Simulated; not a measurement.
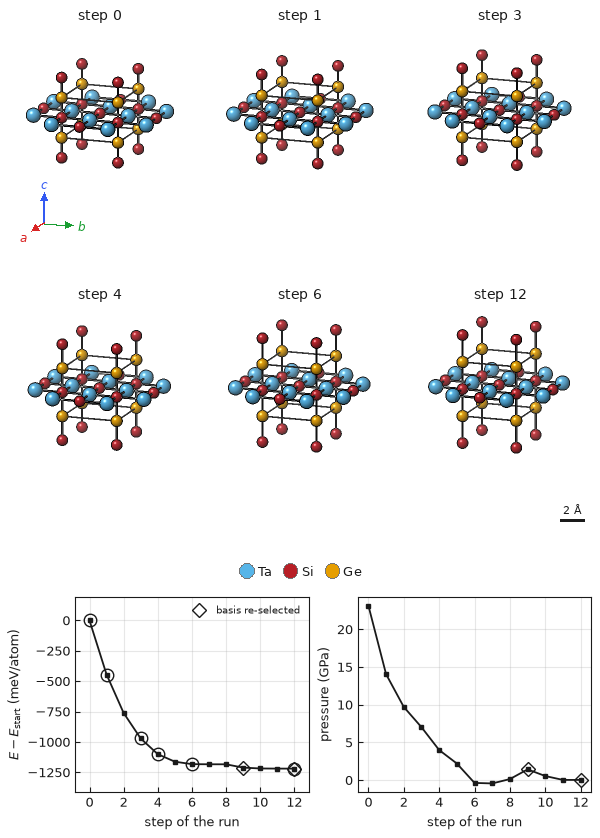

Frames of a relaxation of a crystal of Ta2Si2Ge (a generated structure, set up in P4/mmm) (coarse preliminary run), marked on the history of the run. A ball-and-stick model of the cell of the calculation, seen slightly off an axis.

The calculation used DFT PBE, scalar-relativistic, plane waves, PAW. (plane-wave cutoff 420 eV; k-point mesh 4 × 4 × 6; occupations gaussian; smearing width 0.1 eV; no spin polarisation; cell and atoms relaxed; force threshold 0.04 eV/Å; at most 70 steps)

Describe the path.

Answer. After 10 accepted moves (12 points after the start) the energy has fallen by 1219 meV per atom. All forces vanish by symmetry, so only the cell relaxes. The pressure goes from 23.14 to 0.04 GPa. At 2 points the geometry stayed and the basis and grid were re-selected for the new cell (energy shift of 27.2 meV per atom at most each time). No atom moves by more than 0.005 Å relative to the cell. The drawn cell changes as follows: a = b 5.200 → 4.951 Å (−4.8 %), c 3.585 → 4.830 Å (+34.7 %); the volume changes by +22.1 %. Among the contacts that change: Ge–Si 1.792 → 2.415 Å, Si–Ta 2.600 → 2.476 Å. The space group stays P4/mmm (No. 123). The run took 2.2 min on 1 thread of Intel(R) Xeon(R) Processor @ 2.50GHz (Skylake/Cascade Lake), with other jobs on the host, peak memory 0.45 GiB. From step 0 to 1: volume +3.6 %, energy −445 meV per atom. From step 1 to 3: volume +4.0 %, energy −526 meV per atom. From step 3 to 4: volume +3.0 %, energy −129 meV per atom. From step 4 to 6: volume +6.7 %, energy −82.3 meV per atom. From step 6 to 12: volume +3.2 %, energy −36.8 meV per atom.

```csv
step,"E − E(0), meV/atom","pressure, GPa","volume, Å³/atom",note
0,0.00,23.14,19.387,
1,-444.68,14.05,20.083,
2,-760.92,9.71,20.449,
3,-970.83,7.03,20.891,
4,-1099.64,4.00,21.519,
5,-1161.61,2.21,22.084,
6,-1181.93,-0.36,22.953,
7,-1182.95,-0.43,23.076,
8,-1183.16,0.15,22.928,
9,-1210.38,1.43,22.928,"same geometry, new basis"
10,-1217.42,0.55,23.388,
11,-1218.50,0.04,23.678,
12,-1218.69,0.04,23.678,"same geometry, new basis"
```
